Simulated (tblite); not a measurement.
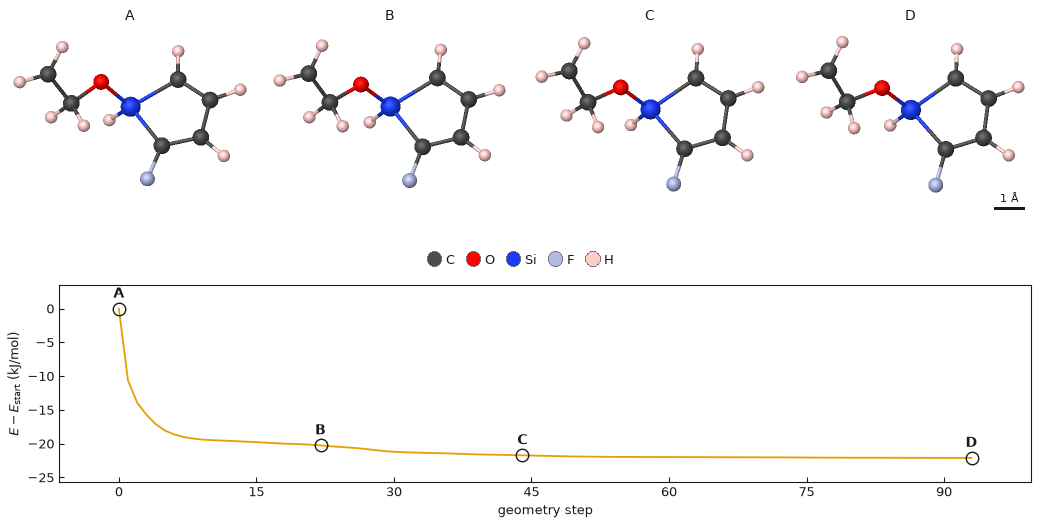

Frames of a relaxation of C6H8FOSi (multiplicity 2), marked on the history of the run. The picture is a ball-and-stick view, seen at a tilt.

All numbers below come from GFN2-xTB geometry optimisation, gas phase in tblite 0.8.0. 

Question: Describe the path.

Answer: The F atom moves most after the best rigid fit: 0.37 Å. Largest moves by element: F 0.37 Å, H 0.34 Å, O 0.22 Å, C 0.19 Å, Si 0.12 Å. Near-neighbour distances that change, for instance: C–Si 1.853 → 1.907 Å, O–Si 1.661 → 1.613 Å, H–Si 1.494 → 1.464 Å, C–C 1.491 → 1.467 Å. Among the angles between lasting bonds that change: C–O–Si 118.0° → 129.6°, Si–C–H 122.1° → 128.2°, C–C–H 127.3° → 122.0°. Among other motions, torsion angles change about C–C by about 20°. After 93 geometry steps the energy has fallen by 22.1 kJ/mol. From step 0 to 22: an H atom moves most (0.12 Å), energy −20.2 kJ/mol. From step 22 to 44: the F atom moves most (0.20 Å), energy −1.47 kJ/mol. From step 44 to 93: an H atom moves most (0.14 Å), energy −0.39 kJ/mol.

Timing: the GFN2-xTB geometry optimisation behind this (17 atoms in its input) needed 0.78 s (wall time) on one thread of Arm Neoverse V1, with a peak memory of 0.18 GiB. The host was shared with other jobs.
